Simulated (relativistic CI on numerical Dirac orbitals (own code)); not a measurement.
# Relativistic CI calculation for Cu²⁺

Cu²⁺. Computed at this level: Dirac-Coulomb-Breit CI, KLI orbitals optimised for each configuration, model QED (radiative potential, 1s self-energy scaled to tabulated hydrogen-like ionisation energies), valence Slater integrals scaled by 0.8, multiplet model of core-to-valence dipole absorption in a parametric crystal field (relativistic CI on numerical Dirac orbitals, in-house).

**Input file**
```
atom Cu  Z=29  charge=2  electrons=27
nucleus A=63  rms_radius_fm=3.8823
hamiltonian dirac-coulomb  breit=on  qed=on  c_scale=1
orbitals kli  potential=per-configuration
slater_scale 0.8
correlation none
mixing on
configurations
  [Ar] 3d9
  [Ne] 3s2 3p5 3d10
end
absorption M2,3 T=80 lorentz=1.2 gauss=0.3
crystal_field D4h 10Dq=23900 Ds=920 Dt=-160
```

The program writes its results to a structured record and prints no log; tables and figures of this report are taken from that record.

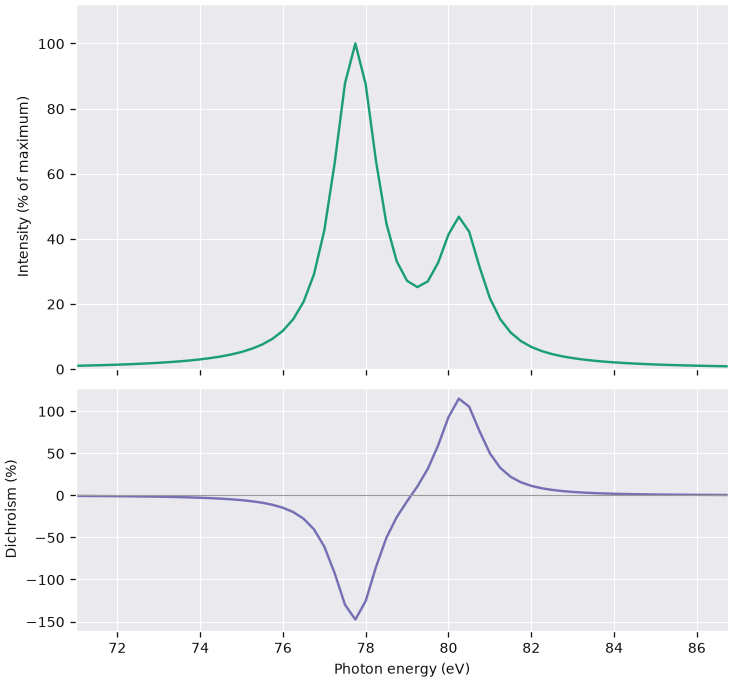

Figure 1. M₂,₃ X-ray absorption of Cu²⁺, [Ar] 3d⁹, in a field of D4h symmetry with 10Dq = 23,900, Ds = 920, Dt = −160 cm⁻¹. Multiplet model: relativistic Dirac–Coulomb–Breit theory, one configuration a step, Slater integrals scaled by 0.8, 80 K, Voigt broadening (Lorentzian 1.2 eV, Gaussian 0.3 eV full widths), computed with a radial Dirac CI code. Dichroism is for the ground state at zero temperature, magnetised by an exchange field of 10 meV on Sz. The main maxima lie at 77.7 eV (100) and 80.3 eV (47), heights in % of the largest; the centroid is at 78.5 eV. The ground state has S = 0.50. The circular dichroism (Δm = −1 less Δm = +1) is largest at 77.8 eV, −148 % of the isotropic maximum. The magnetised ground state has ⟨Lz⟩ = −0.13 and ⟨Sz⟩ = −0.50.

**Summary**

- outcome: converged
- hardware: 1 CPU thread, shared host

**Notes**

Caveats: free-ion energies, so absolute edge positions are off by a few eV from solids; core and valence shell share one n, so the strongest features autoionise and are far broader and can lie several eV off in experiment.
